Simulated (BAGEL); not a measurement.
# BNH3 (SMILES B[NH]): ROHF/ANO-RCC-VDZP (DKH2, density fitting with svp-jkfit)

Aim: the energy change on altering one bond length of BNH3 at ROHF/ANO-RCC-VDZP (DKH2, density fitting with svp-jkfit), from 2 runs. 

Program for the calculation: BAGEL 1.2.2.

5 further runs of the same task are left out: 2 that didn't finish, 3 set aside as unsound or not needed.

### Step 1. Starting point

The species is BNH3 (5 atoms), meant as a doublet with charge 0. SMILES: `B[NH]`. Geometry: relaxed at PBE0-D4/def2-TZVP.

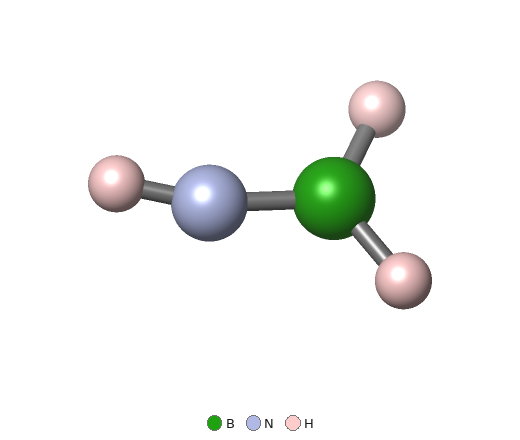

The structure, seen from a chosen angle (boron green, nitrogen light blue, hydrogen pink).

### Step 2. The energy at ROHF/ANO-RCC-VDZP (DKH2, density fitting with svp-jkfit)

Contents of calc.json:

```json
{ "bagel" : [

{
  "title" : "molecule",
  "basis" : "ano-rcc-vdzp.json",
  "df_basis" : "svp-jkfit",
  "angstrom" : true,
  "dkh" : true,
  "geometry" : [
    { "atom" : "B", "xyz" : [   -0.310800,   -0.370100,   -0.091600 ] },
    { "atom" : "N", "xyz" : [    0.531200,    0.655200,   -0.019800 ] },
    { "atom" : "H", "xyz" : [   -0.414800,   -1.107400,    0.862500 ] },
    { "atom" : "H", "xyz" : [   -0.964100,   -0.573100,   -1.081900 ] },
    { "atom" : "H", "xyz" : [    1.208400,    1.321700,    0.289300 ] }
  ]
},
{
  "title" : "rohf",
  "nopen" : 1
},
{
  "title" : "print",
  "file" : "orbitals.molden",
  "orbitals" : true
}

]}
```

The basis set ANO-RCC-VDZP is read from a file made from the Basis Set Exchange's data (not shown).

On the command line:

```sh
BAGEL_NUM_THREADS=1 BAGEL calc.json > calc.out
```

Output:

```text
* using 1 threads per process

  ===============================================================
  ===============================================================

  *** Geometry ***

  { "atom" : "B", "xyz" : [     -0.587327,     -0.699388,     -0.173099 ] },
  { "atom" : "N", "xyz" : [      1.003823,      1.238149,     -0.037417 ] },
  { "atom" : "H", "xyz" : [     -0.783858,     -2.092683,      1.629889 ] },
  { "atom" : "H", "xyz" : [     -1.821885,     -1.083002,     -2.044495 ] },
  { "atom" : "H", "xyz" : [      2.283545,      2.497651,      0.546698 ] },

  Number of auxiliary basis functions:      206

  Since a DF basis is specified, we compute 2- and 3-index integrals:
    o Being stored without compression. Storage requirement is 0.003 GB

  Number of basis functions:       43
  Number of electrons      :       15

    * METHOD: MOLECULE                             0.07

  *** Open-shell HF ***

  === Nuclear Repulsion ===
    27.1481358065

      * DIIS with orbital gradients will be used.

  === ROHF iteration (ano-rcc-vdzp.json) ===
      0        -80.69677682          0.07029885           0.01
      1        -80.78482151          0.05928278           0.01
      2        -80.84065170          0.03931615           0.01
      3        -80.89139205          0.00584557           0.01
      4        -80.89825961          0.00220104           0.01
      5        -80.89980505          0.00050803           0.01
      6        -80.90024610          0.00015556           0.01
      7        -80.90022895          0.00005896           0.01
      8        -80.90023530          0.00002144           0.01
      9        -80.90023492          0.00000814           0.01
     10        -80.90023634          0.00000294           0.01
     11        -80.90023682          0.00000077           0.01
     12        -80.90023667          0.00000014           0.01
     13        -80.90023661          0.00000005           0.01
     14        -80.90023660          0.00000003           0.01
     15        -80.90023660          0.00000002           0.01
     16        -80.90023660          0.00000001           0.01
     17        -80.90023660          0.00000001           0.01
     18        -80.90023660          0.00000001           0.01
    * SCF iteration converged.

    * S^2 (ROHF) is 0.7500

    * Permanent dipole moment:
           (   -0.430928,    -0.456250,    -0.146340) a.u.

    * METHOD: ROHF                                 0.27

    * METHOD: PRINT                                0.01

  ===============================================================
```

Wall time 0.48 s (1 thread of Arm Neoverse V1, shared host).

### Step 3. The distorted shape

Contents of job.json:

```json
{ "bagel": [

{
  "title": "molecule",
  "basis": "ano-rcc-vdzp.json",
  "df_basis": "svp-jkfit",
  "angstrom": true,
  "dkh": true,
  "geometry": [
    { "atom": "B", "xyz": [   -0.394978,   -0.472603,   -0.098778 ] },
    { "atom": "N", "xyz": [    0.531200,    0.655200,   -0.019800 ] },
    { "atom": "H", "xyz": [   -0.498978,   -1.209903,    0.855322 ] },
    { "atom": "H", "xyz": [   -1.048278,   -0.675603,   -1.089078 ] },
    { "atom": "H", "xyz": [    1.208400,    1.321700,    0.289300 ] }
  ]
},
{ "title": "rohf", "nopen": 1 },
{ "title": "print", "file": "orbitals.molden", "orbitals": true }

]}
```

The basis set ANO-RCC-VDZP is read from a file made from the Basis Set Exchange's data (not shown).

On the command line:

```sh
BAGEL_NUM_THREADS=1 BAGEL job.json > job.out
```

Output:

```text
* using 1 threads per process

  ===============================================================
  ===============================================================

  *** Geometry ***

  { "atom" : "B", "xyz" : [     -0.746400,     -0.893090,     -0.186663 ] },
  { "atom" : "N", "xyz" : [      1.003823,      1.238149,     -0.037417 ] },
  { "atom" : "H", "xyz" : [     -0.942932,     -2.286385,      1.616324 ] },
  { "atom" : "H", "xyz" : [     -1.980958,     -1.276705,     -2.058059 ] },
  { "atom" : "H", "xyz" : [      2.283545,      2.497651,      0.546698 ] },

  Number of auxiliary basis functions:      206

  Since a DF basis is specified, we compute 2- and 3-index integrals:
    o Being stored without compression. Storage requirement is 0.003 GB

  Number of basis functions:       43
  Number of electrons      :       15

    * METHOD: MOLECULE                             0.07

  *** Open-shell HF ***

  === Nuclear Repulsion ===
    25.6341589660

      * DIIS with orbital gradients will be used.

  === ROHF iteration (ano-rcc-vdzp.json) ===
      0        -80.67262682          0.06957403           0.01
      1        -80.75956094          0.06286311           0.01
      2        -80.82913371          0.04194282           0.01
      3        -80.88750911          0.00522830           0.01
      4        -80.89295719          0.00160646           0.01
      5        -80.89378136          0.00045164           0.01
      6        -80.89393274          0.00013222           0.01
      7        -80.89393935          0.00005774           0.01
      8        -80.89393896          0.00001854           0.01
      9        -80.89394083          0.00000741           0.01
     10        -80.89394116          0.00000214           0.01
     11        -80.89394131          0.00000115           0.01
     12        -80.89394132          0.00000026           0.01
     13        -80.89394133          0.00000014           0.01
     14        -80.89394133          0.00000008           0.01
     15        -80.89394133          0.00000006           0.01
     16        -80.89394134          0.00000005           0.01
     17        -80.89394134          0.00000003           0.01
     18        -80.89394134          0.00000002           0.01
     19        -80.89394134          0.00000001           0.01
    * SCF iteration converged.

    * S^2 (ROHF) is 0.7500

    * Permanent dipole moment:
           (   -0.303462,    -0.302816,    -0.132676) a.u.

    * METHOD: ROHF                                 0.28

    * METHOD: PRINT                                0.01

  ===============================================================
```

Wall time 0.48 s (1 thread of Arm Neoverse V1, shared host).

### Step 4. Outcome

At ROHF/ANO-RCC-VDZP (DKH2, density fitting with svp-jkfit):

| quantity | value |
| --- | --- |
| first shape: total energy | -80.90024 Eh |
| first shape: dipole moment | 1.64 D |
| first shape: ⟨S²⟩ | 0.750 |
| distorted shape: total energy | -80.89394 Eh |
| distorted shape: dipole moment | 1.14 D |
| distorted shape: ⟨S²⟩ | 0.750 |
| energy change with the B1–N2 bond stretched from 1.329 to 1.462 Å | 0.171 eV |

What this shows: With the B1–N2 bond stretched from 1.329 to 1.462 Å the energy rises by 0.17 eV (4.0 kcal/mol). The first shape isn't relaxed at this level, so the change isn't measured from a minimum.
